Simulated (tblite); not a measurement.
C6H9AlO: geometry relaxation

- system: C6H9AlO
- method: GFN2-xTB geometry optimisation, gas phase (tblite 0.8.0)

It belongs to a series of runs on one base structure; here: H on C replaced by propynyl.

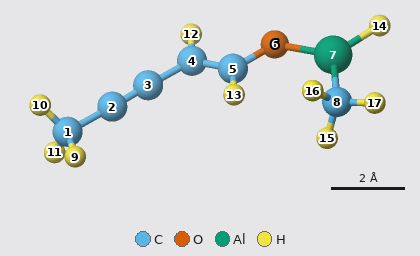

**Figure 1.** The starting structure (ball-and-stick view, seen at a tilt; atoms are numbered from 1 in the order of the input). Sticks mark near contacts.

### Input file
```
{"job": {"kind": "relax", "xc": "GFN2-xTB", "basis": "xTB"}, "charge": 0, "multiplicity": 1}
C      4.204400     0.895200    -0.187900
C      2.978000     0.108700     0.000300
C      1.992200    -0.553200     0.175700
C      0.789700    -1.321900     0.357300
C     -0.410000    -0.810800     0.133000
O     -1.554400    -1.584500     0.317600
Al    -3.257000    -0.912800    -0.001400
C     -3.486300     0.960800    -0.630500
H      3.925200     1.910100    -0.538200
H      4.742300     0.975600     0.777300
H      4.837800     0.404600    -0.945800
H      0.876500    -2.354500     0.713200
H     -0.503800     0.216700    -0.210900
H     -4.531000    -1.844200     0.237800
H     -2.971700     1.092300    -1.602200
H     -3.066800     1.656900     0.124200
H     -4.572000     1.173000    -0.763000
```

The first line tells a small driver script what to run in tblite; the rest is the geometry in Å.

Hardware: 1 CPU thread, shared host.

Run as:
```bash
OMP_NUM_THREADS=1 python <driver script> task.json out
```

### Log
```
step      E/eV     max force
  0    -612.59835    2.327
  1    -612.73108    2.681
  2    -612.86726    1.928
  3    -612.93456    0.925
  4    -612.96315    0.488
  5    -612.98291    0.459
  6    -612.99636    0.378
  7    -613.01017    0.392
  8    -613.02750    0.354
  9    -613.04442    0.391
 10    -613.05998    0.385
 11    -613.07389    0.348
 12    -613.08572    0.291
 13    -613.09640    0.281
 14    -613.10794    0.306
 15    -613.11999    0.339
 16    -613.13038    0.268
 17    -613.13886    0.269
 18    -613.14716    0.274
 19    -613.15507    0.232
 20    -613.16172    0.229
 21    -613.16668    0.151
 22    -613.17024    0.162
 23    -613.17356    0.192
 24    -613.17760    0.193
 25    -613.18227    0.180
 26    -613.18713    0.219
 27    -613.19221    0.193
 28    -613.19780    0.221
 29    -613.20406    0.192
 30    -613.21024    0.165
 31    -613.21455    0.161
 32    -613.21729    0.156
 33    -613.22038    0.179
 34    -613.22527    0.239
 35    -613.23287    0.246
 36    -613.23872    0.221
 37    -613.24207    0.228
 38    -613.24677    0.200
 39    -613.25380    0.203
 40    -613.26468    0.320
 41    -613.27746    0.321
 42    -613.28994    0.276
 43    -613.30009    0.203
 44    -613.30957    0.206
 45    -613.32018    0.252
 46    -613.33110    0.240
 47    -613.32304    0.715
 48    -613.34205    0.247
 49    -613.34644    0.163
 50    -613.35134    0.103
 51    -613.35570    0.117
 52    -613.35783    0.158
 53    -613.36151    0.146
 54    -613.36534    0.156
 55    -613.36923    0.173
 56    -613.37425    0.221
 57    -613.37982    0.244
 58    -613.38629    0.206
 59    -613.38956    0.161
 60    -613.39172    0.124
 61    -613.39401    0.098
 62    -613.39621    0.130
 63    -613.39932    0.174
 64    -613.40460    0.223
 65    -613.41287    0.261
 66    -613.42205    0.234
 67    -613.43066    0.326
 68    -613.44178    0.218
 69    -613.44843    0.190
 70    -613.45446    0.233
 71    -613.45963    0.357
 72    -613.46425    0.287
 73    -613.46765    0.352
 74    -613.47106    0.127
 75    -613.47319    0.135
 76    -613.47530    0.219
 77    -613.47754    0.095
 78    -613.47972    0.267
 79    -613.48142    0.102
 80    -613.48321    0.087
 81    -613.48431    0.142
 82    -613.48524    0.113
 83    -613.48606    0.073
 84    -613.48676    0.061
 85    -613.48749    0.063
 86    -613.48818    0.083
 87    -613.48891    0.059
 88    -613.48978    0.083
 89    -613.49078    0.095
 90    -613.49171    0.063
 91    -613.49228    0.036
 92    -613.49243    0.020
 93    -613.49248    0.016
 94    -613.49251    0.011
 95    -613.49253    0.011
 96    -613.49253    0.009
```

### Trajectory as extended XYZ (Å, eV, eV/Å), 13 of the 97 frames kept, from step=0 to step=96
```
17
Properties=species:S:1:pos:R:3:forces:R:3 step=0 energy=-612.59835
C     4.2044    0.8952   -0.1879   -0.4980  -0.0450   0.0900
C     2.9780    0.1087    0.0003    0.8170   0.4430  -0.0710
C     1.9922   -0.5532    0.1757   -1.0600  -0.6950   0.1420
C     0.7897   -1.3219    0.3573    1.2320  -0.0900   0.1810
C    -0.4100   -0.8108    0.1330   -0.9840  -0.6320   0.0980
O    -1.5544   -1.5845    0.3176   -1.2890   1.8250  -0.6520
Al   -3.2570   -0.9128   -0.0014    1.2830  -1.0990   0.4450
C    -3.4863    0.9608   -0.6305   -0.2740  -0.1750   0.0640
H     3.9252    1.9101   -0.5382    0.2430  -0.5430   0.1880
H     4.7423    0.9756    0.7773   -0.2140  -0.0510  -0.5780
H     4.8378    0.4046   -0.9458   -0.1840   0.2520   0.3730
H     0.8765   -2.3545    0.7132    0.1500   0.4320  -0.1730
H    -0.5038    0.2167   -0.2109   -0.2650  -0.0970   0.0190
H    -4.5310   -1.8442    0.2378    0.7290   0.1940  -0.0280
H    -2.9717    1.0923   -1.6022   -0.2290   0.2680   0.4390
H    -3.0668    1.6569    0.1242   -0.2070  -0.0740  -0.5670
H    -4.5720    1.1730   -0.7630    0.7510   0.0860   0.0290
17
Properties=species:S:1:pos:R:3:forces:R:3 step=8 energy=-613.02750
C     4.1601    0.8725   -0.1817   -0.0020  -0.0840   0.0030
C     2.9542    0.0830    0.0140    0.1100   0.0840  -0.0290
C     1.9478   -0.5607    0.1732    0.1280   0.0310   0.0060
C     0.7814   -1.3359    0.3687   -0.1060   0.0820  -0.0530
C    -0.4203   -0.8046    0.1262    0.0630   0.1670  -0.0420
O    -1.6322   -1.4065    0.2571    0.0080  -0.0470   0.0160
Al   -3.2261   -0.9325    0.0088    0.1650  -0.0180   0.0150
C    -3.4882    0.9162   -0.6163    0.0070   0.2240  -0.0770
H     3.9150    1.8782   -0.5290   -0.0810  -0.0850   0.0250
H     4.7195    0.9594    0.7531   -0.1030  -0.0440  -0.0160
H     4.8156    0.4050   -0.9225   -0.1390  -0.0220   0.0560
H     0.9315   -2.3524    0.7102   -0.1360   0.0390  -0.0170
H    -0.5009    0.2279   -0.2165    0.2550  -0.1150   0.0480
H    -4.3697   -1.8830    0.2588    0.0220  -0.3350   0.1120
H    -2.9861    1.1163   -1.5646    0.0690  -0.0470  -0.1680
H    -3.0797    1.6537    0.0763    0.0600   0.0740   0.1770
H    -4.5289    1.1755   -0.7593   -0.3200   0.0960  -0.0550
17
Properties=species:S:1:pos:R:3:forces:R:3 step=16 energy=-613.13038
C     4.1321    0.8464   -0.1730    0.0540   0.0010  -0.0130
C     2.9406    0.0635    0.0218    0.0560   0.0090   0.0090
C     1.9529   -0.5967    0.1868    0.0720  -0.1300   0.0400
C     0.7746   -1.3352    0.3648   -0.1490  -0.1160   0.0310
C    -0.3857   -0.7402    0.1059    0.0350   0.1460  -0.0380
O    -1.6194   -1.2648    0.2134   -0.0540   0.0210  -0.0200
Al   -3.2388   -0.9178    0.0051    0.1080   0.0620  -0.0130
C    -3.5533    0.9513   -0.6301   -0.1110   0.0980  -0.0430
H     3.8519    1.8406   -0.5197    0.1230   0.0320  -0.0040
H     4.6707    0.9223    0.7717    0.0880   0.0650  -0.0680
H     4.7604    0.3578   -0.9185    0.0880   0.1080   0.0290
H     0.8573   -2.3503    0.7023   -0.0180  -0.2530   0.0850
H    -0.3493    0.2879   -0.2309   -0.0750   0.1380  -0.0480
H    -4.1034   -2.1210    0.3514   -0.0250   0.0230  -0.0090
H    -3.0144    1.1239   -1.5711   -0.0030  -0.1390  -0.0200
H    -3.1073    1.6669    0.0733   -0.0160  -0.0980   0.0970
H    -4.5761    1.2774   -0.7968   -0.1720   0.0320  -0.0150
17
Properties=species:S:1:pos:R:3:forces:R:3 step=24 energy=-613.17760
C     4.1361    0.8350   -0.1691    0.1080   0.0120  -0.0070
C     2.9507    0.0322    0.0343    0.1170   0.0170  -0.0060
C     2.0001   -0.6825    0.2159    0.0190   0.0710  -0.0170
C     0.7733   -1.3568    0.3720   -0.0930  -0.0100  -0.0050
C    -0.3477   -0.6930    0.0927   -0.0050   0.1150  -0.0380
O    -1.6102   -1.1474    0.1729   -0.0450  -0.0320   0.0090
Al   -3.2490   -0.8990   -0.0014    0.0980  -0.0100   0.0070
C    -3.6468    0.9567   -0.6369   -0.0150  -0.0460   0.0140
H     3.8702    1.8333   -0.5166   -0.0930  -0.0180   0.0040
H     4.6955    0.9342    0.7603    0.0020  -0.0270   0.0600
H     4.7853    0.3762   -0.9144    0.0040  -0.0560  -0.0240
H     0.7726   -2.3793    0.7076    0.0230  -0.1240   0.0430
H    -0.2830    0.3339   -0.2415    0.1440   0.1240  -0.0320
H    -3.9839   -2.1755    0.3764   -0.0890   0.0390  -0.0170
H    -3.0655    1.0744   -1.5629   -0.0600   0.0030   0.0040
H    -3.1601    1.6227    0.0900   -0.0550  -0.0030  -0.0080
H    -4.6446    1.3470   -0.8229   -0.0600  -0.0530   0.0120
17
Properties=species:S:1:pos:R:3:forces:R:3 step=32 energy=-613.21729
C     4.1698    0.7949   -0.1549    0.0710   0.0230  -0.0040
C     3.0175   -0.0472    0.0603    0.0610   0.0490  -0.0090
C     2.0353   -0.7179    0.2318    0.1080  -0.1070   0.0350
C     0.7844   -1.3492    0.3706   -0.0340   0.0340  -0.0150
C    -0.2744   -0.5996    0.0655   -0.0560   0.0070   0.0000
O    -1.5665   -0.9616    0.1125   -0.1010  -0.0330   0.0050
Al   -3.2235   -0.8925   -0.0030   -0.0300   0.0380  -0.0130
C    -3.7655    0.9192   -0.6312    0.0360   0.0240  -0.0090
H     3.8293    1.7725   -0.4976    0.0450   0.0200  -0.0080
H     4.7312    0.9230    0.7697    0.0240  -0.0180   0.0230
H     4.8254    0.3650   -0.9114    0.0200  -0.0220  -0.0030
H     0.7241   -2.3735    0.7031   -0.0090   0.0010   0.0000
H    -0.1030    0.4223   -0.2595   -0.0430  -0.0040  -0.0030
H    -3.9585   -2.1704    0.3778    0.0440  -0.0320   0.0130
H    -3.1860    1.0396   -1.5567   -0.0540   0.0800  -0.0340
H    -3.2797    1.5860    0.0944   -0.0580   0.0810  -0.0270
H    -4.7670    1.3014   -0.8150   -0.0240  -0.1420   0.0480
17
Properties=species:S:1:pos:R:3:forces:R:3 step=40 energy=-613.26468
C     4.2443    0.7494   -0.1350   -0.0910  -0.0340   0.0160
C     3.0885   -0.0993    0.0810   -0.0280  -0.0030   0.0060
C     2.0919   -0.7560    0.2451   -0.0300  -0.0090  -0.0030
C     0.7999   -1.3258    0.3621    0.1040   0.0790  -0.0160
C    -0.2243   -0.5291    0.0447   -0.0770  -0.1830   0.0680
O    -1.5310   -0.8583    0.0831    0.1180   0.0160  -0.0080
Al   -3.1888   -0.8708   -0.0088    0.0540   0.3030  -0.0890
C    -3.8591    0.9171   -0.6364   -0.0770  -0.1640   0.0500
H     3.8774    1.7216   -0.4785    0.1400  -0.0630   0.0340
H     4.8040    0.8902    0.7946   -0.0430  -0.0680  -0.1560
H     4.8984    0.3281   -0.9033   -0.0420   0.0250   0.1460
H     0.6728   -2.3513    0.6935    0.0620   0.2010  -0.0670
H    -0.0226    0.4887   -0.2771   -0.0440  -0.0600   0.0120
H    -3.8962   -2.1675    0.3817    0.0590  -0.0070   0.0030
H    -3.3671    1.1243   -1.5993   -0.1600  -0.0140   0.0990
H    -3.4599    1.6702    0.0611   -0.1620  -0.0800  -0.0950
H    -4.9351    1.0804   -0.7520    0.2160   0.0610   0.0000
17
Properties=species:S:1:pos:R:3:forces:R:3 step=48 energy=-613.34205
C     4.3956    0.6107   -0.0812    0.0530  -0.0260   0.0330
C     3.2283   -0.2204    0.1287    0.0570   0.1730  -0.0610
C     2.1866   -0.8080    0.2639   -0.0450   0.0700  -0.0200
C     0.8454   -1.2419    0.3353    0.2120  -0.1100   0.0630
C    -0.0894   -0.3544   -0.0009    0.0200  -0.1490   0.0010
O    -1.4091   -0.5961    0.0029   -0.0570   0.2180  -0.0550
Al   -3.0603   -0.6738   -0.0639   -0.1670  -0.0850   0.0050
C    -4.1962    0.8606   -0.6390   -0.0490   0.0130   0.0140
H     4.0430    1.5892   -0.4230    0.1310  -0.0900   0.0250
H     4.9648    0.7439    0.8397   -0.0640  -0.0370   0.0190
H     5.0615    0.1891   -0.8349   -0.0700  -0.0380  -0.0070
H     0.6008   -2.2440    0.6520    0.0460  -0.0200   0.0070
H     0.2209    0.6341   -0.3144   -0.1390   0.1190  -0.0300
H    -3.5665   -2.0524    0.3641    0.0150  -0.0010   0.0040
H    -3.9334    1.1938   -1.6507   -0.0580  -0.0510   0.0070
H    -4.0274    1.7331    0.0044   -0.0430  -0.0300   0.0190
H    -5.2715    0.6488   -0.6265    0.1570   0.0450  -0.0240
17
Properties=species:S:1:pos:R:3:forces:R:3 step=56 energy=-613.37425
C     4.4867    0.5628   -0.0591   -0.0800  -0.0340   0.0000
C     3.2570   -0.1777    0.1143    0.0440   0.0500  -0.0010
C     2.2066   -0.7472    0.2491   -0.1070   0.0080  -0.0250
C     0.8703   -1.1983    0.3214    0.0490  -0.0410   0.0300
C    -0.0714   -0.3167   -0.0191    0.0210   0.0530   0.0100
O    -1.3998   -0.5012   -0.0279   -0.0870  -0.1180   0.0150
Al   -3.0510   -0.6023   -0.0891   -0.1060  -0.1810   0.0700
C    -4.3092    0.8376   -0.6335    0.0920  -0.0010  -0.0090
H     4.2197    1.5637   -0.4067    0.1370  -0.0210   0.0240
H     5.0186    0.6435    0.8910    0.0450  -0.0360  -0.1290
H     5.1155    0.0819   -0.8107    0.0430   0.0370   0.1250
H     0.6691   -2.2106    0.6444   -0.0690   0.0870  -0.0400
H     0.2287    0.6761   -0.3243    0.0940   0.1480  -0.0540
H    -3.5271   -1.9923    0.3475    0.0190   0.0050  -0.0050
H    -4.1456    1.1824   -1.6571    0.0220   0.0130  -0.1000
H    -4.2382    1.7289   -0.0050   -0.0120   0.0450   0.0670
H    -5.3370    0.4813   -0.5788   -0.1050  -0.0120   0.0210
17
Properties=species:S:1:pos:R:3:forces:R:3 step=64 energy=-613.40460
C     4.5541    0.5215   -0.0428    0.0340  -0.0650   0.0330
C     3.2543   -0.0976    0.0931    0.0140  -0.0680   0.0040
C     2.1900   -0.6472    0.2124    0.0000   0.0460   0.0150
C     0.8591   -1.1164    0.3007    0.1250  -0.0220  -0.0520
C    -0.1038   -0.2566   -0.0390    0.1200  -0.0260   0.0190
O    -1.4301   -0.4674   -0.0457   -0.0110  -0.0350   0.0270
Al   -3.0823   -0.6226   -0.0802    0.0100   0.0560  -0.0360
C    -4.3691    0.8040   -0.6275   -0.0240  -0.0450   0.0270
H     4.4370    1.5479   -0.3888    0.0050   0.0050  -0.0060
H     5.0731    0.5269    0.9142   -0.0020   0.0280   0.0770
H     5.1681   -0.0269   -0.7556   -0.0150  -0.0220  -0.0730
H     0.7048   -2.1391    0.6173   -0.1520   0.1030  -0.0160
H     0.2138    0.7330   -0.3459   -0.1590   0.1470  -0.0520
H    -3.5121   -2.0212    0.3565   -0.0180  -0.0430   0.0190
H    -4.2362    1.1501   -1.6578    0.0600  -0.0120   0.0050
H    -4.3382    1.6979    0.0023    0.1010   0.0300   0.0250
H    -5.3897    0.4254   -0.5567   -0.0890  -0.0760  -0.0160
17
Properties=species:S:1:pos:R:3:forces:R:3 step=72 energy=-613.46425
C     4.6887    0.3947    0.0094   -0.0050  -0.1010   0.0320
C     3.3114   -0.0306    0.0774   -0.2650  -0.1080   0.0260
C     2.1772   -0.4308    0.1446    0.0400   0.1130  -0.0640
C     0.8354   -0.8615    0.2042    0.0180   0.0050   0.0350
C    -0.1770   -0.0530   -0.1122   -0.0050  -0.0190   0.0180
O    -1.4832   -0.3846   -0.0682    0.0260   0.0080  -0.0310
Al   -3.1144   -0.6935   -0.0603   -0.0350  -0.0370   0.0220
C    -4.4702    0.6746   -0.5872   -0.0810   0.0040  -0.0350
H     4.7535    1.4252   -0.3324    0.0120   0.0360  -0.0080
H     5.1477    0.3063    0.9915    0.0560   0.0670   0.0900
H     5.2299   -0.2517   -0.6775    0.0920  -0.0010  -0.1120
H     0.6690   -1.8789    0.5284   -0.0850  -0.0340   0.0060
H     0.0125    0.9618   -0.4354    0.0490   0.1090  -0.0280
H    -3.4073   -2.1235    0.3961    0.0020  -0.0060   0.0000
H    -4.2841    1.0208   -1.6093    0.0310  -0.0100  -0.0730
H    -4.3750    1.5688    0.0380   -0.0100   0.0170   0.0660
H    -5.5210    0.3679   -0.5508    0.1620  -0.0430   0.0560
17
Properties=species:S:1:pos:R:3:forces:R:3 step=80 energy=-613.48321
C     4.7471    0.2968    0.0432   -0.0400   0.0100  -0.0020
C     3.3520   -0.0850    0.0957   -0.0330   0.0520  -0.0400
C     2.1787   -0.3547    0.1121    0.0110  -0.0030   0.0380
C     0.8246   -0.7415    0.1710   -0.0220   0.0040  -0.0310
C    -0.1754    0.0802   -0.1522    0.0390   0.0040  -0.0310
O    -1.4806   -0.2558   -0.1200    0.0260   0.0160   0.0290
Al   -3.0891   -0.6619   -0.0686    0.0070  -0.0100  -0.0180
C    -4.5335    0.6165   -0.5758   -0.0640  -0.0100   0.0230
H     4.8387    1.3292   -0.2952   -0.0120   0.0030  -0.0030
H     5.1957    0.2138    1.0335    0.0080  -0.0330  -0.0150
H     5.2886   -0.3469   -0.6509   -0.0060  -0.0150   0.0370
H     0.6240   -1.7559    0.4880   -0.0500  -0.0310   0.0140
H     0.0200    1.0967   -0.4754    0.0150   0.0240   0.0010
H    -3.3137   -2.1048    0.3962    0.0070   0.0180   0.0000
H    -4.4229    0.9691   -1.6067    0.0280  -0.0010  -0.0170
H    -4.5205    1.5131    0.0517    0.0640   0.0520   0.0270
H    -5.5406    0.2030   -0.4901    0.0230  -0.0790  -0.0120
17
Properties=species:S:1:pos:R:3:forces:R:3 step=88 energy=-613.48978
C     4.7595    0.2448    0.0606    0.0070   0.0150  -0.0080
C     3.3552   -0.1011    0.0928    0.0740   0.0350   0.0150
C     2.1762   -0.3393    0.1157   -0.0320  -0.0240  -0.0310
C     0.8119   -0.6848    0.1466   -0.0330   0.0090   0.0290
C    -0.1589    0.1675   -0.1845    0.0240   0.0210   0.0200
O    -1.4699   -0.1419   -0.1524    0.0570   0.0090  -0.0200
Al   -3.0540   -0.6239   -0.0831   -0.0190   0.0060   0.0160
C    -4.5695    0.5748   -0.5599   -0.0600  -0.0100  -0.0250
H     4.8714    1.2767   -0.2750    0.0400  -0.0260   0.0070
H     5.2025    0.1448    1.0524   -0.0480   0.0090   0.0050
H     5.2990   -0.4120   -0.6230   -0.0410   0.0080  -0.0160
H     0.5689   -1.6900    0.4652   -0.0300  -0.0240  -0.0060
H     0.0635    1.1821   -0.4992   -0.0050  -0.0130  -0.0070
H    -3.2127   -2.0711    0.3920   -0.0050  -0.0120  -0.0020
H    -4.5113    0.9269   -1.5942    0.0520   0.0140  -0.0550
H    -4.5996    1.4765    0.0603    0.0080  -0.0010   0.0300
H    -5.5392    0.0820   -0.4578    0.0110  -0.0160   0.0480
17
Properties=species:S:1:pos:R:3:forces:R:3 step=96 energy=-613.49253
C     4.7621    0.2274    0.0664    0.0000   0.0020   0.0010
C     3.3497   -0.0810    0.0882   -0.0040  -0.0010   0.0040
C     2.1721   -0.3281    0.1082    0.0050   0.0010  -0.0070
C     0.8040   -0.6580    0.1406   -0.0010  -0.0020  -0.0040
C    -0.1566    0.2037   -0.1937    0.0020   0.0000   0.0000
O    -1.4682   -0.1012   -0.1662    0.0020   0.0000   0.0010
Al   -3.0418   -0.6172   -0.0822    0.0000   0.0020  -0.0030
C    -4.5784    0.5549   -0.5563   -0.0020  -0.0010   0.0010
H     4.9167    1.2541   -0.2654    0.0000  -0.0020   0.0000
H     5.1851    0.1117    1.0647    0.0020   0.0000   0.0000
H     5.2826   -0.4462   -0.6150   -0.0030   0.0010   0.0010
H     0.5446   -1.6620    0.4526   -0.0010   0.0010   0.0040
H     0.0717    1.2154   -0.5118    0.0000   0.0000   0.0020
H    -3.1756   -2.0686    0.3921   -0.0010  -0.0010   0.0000
H    -4.5229    0.9074   -1.5919    0.0020  -0.0020  -0.0020
H    -4.6147    1.4543    0.0677   -0.0010   0.0010   0.0020
H    -5.5376    0.0455   -0.4415    0.0010   0.0000   0.0000
```

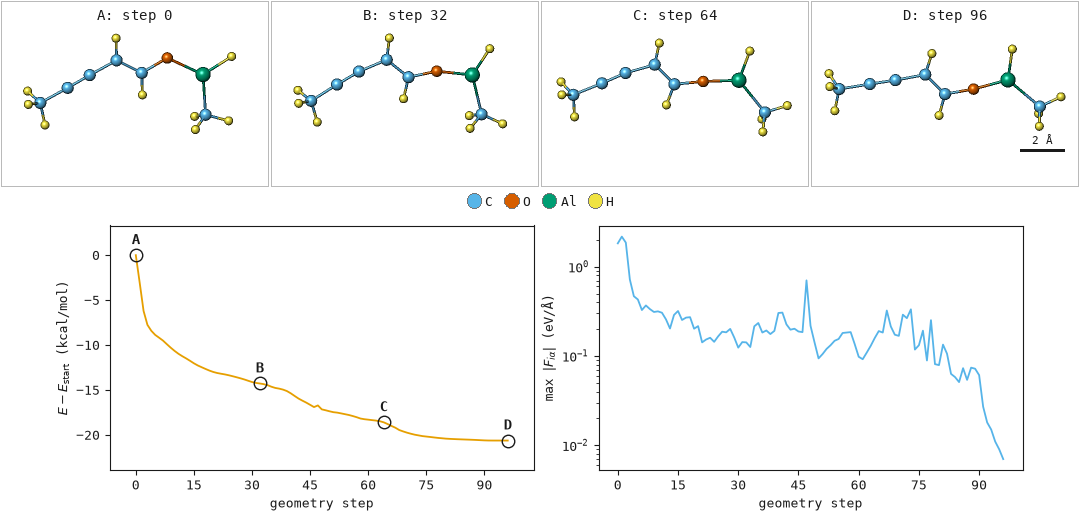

**Figure 2.** Frames of the relaxation (ball-and-stick view, seen at a tilt) above the curves, on which the letters mark them (steps are counted from 0).

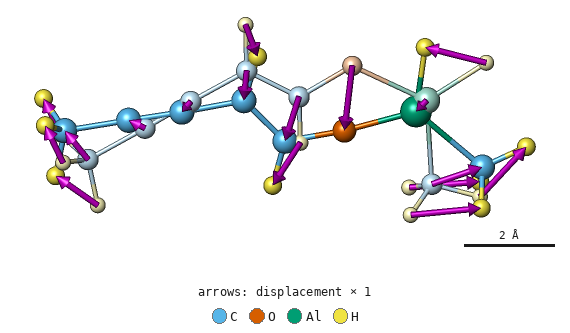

**Figure 3.** Start (faint) and end (solid) with the displacements as pink arrows, at true length (ball-and-stick view, seen at a tilt). The two geometries are laid on each other by the best rigid fit. The largest moves after the best rigid fit, 1.58 Å, are those of H15 and H16. Largest moves by element: H 1.58 Å, O 1.55 Å, C 1.19 Å, Al 0.35 Å. Among the contacts that change: O6–Al7 1.858 → 1.658 Å, Al7–H14 1.596 → 1.533 Å, C5–O6 1.394 → 1.347 Å, C3–C4 1.439 → 1.408 Å. Among the angles that change: C5–O6–Al7 121.9° → 174.6°, O6–Al7–H14 119.7° → 113.2°, O6–C5–H13 119.7° → 115.0°. After 96 geometry steps the energy has fallen by 20.6 kcal/mol. Largest force component: 1.8 eV/Å at the start, 0.007 eV/Å at the end. (Atoms are counted from 1 in the order of the input.)

### Key numbers

```csv
quantity,value
outcome,converged
total energy,−613.4925 eV
wall time,3.3 s
peak memory,0.18 GiB
```

Hardware: one thread of Intel Xeon at 2.5 GHz. The machine was shared with other jobs.
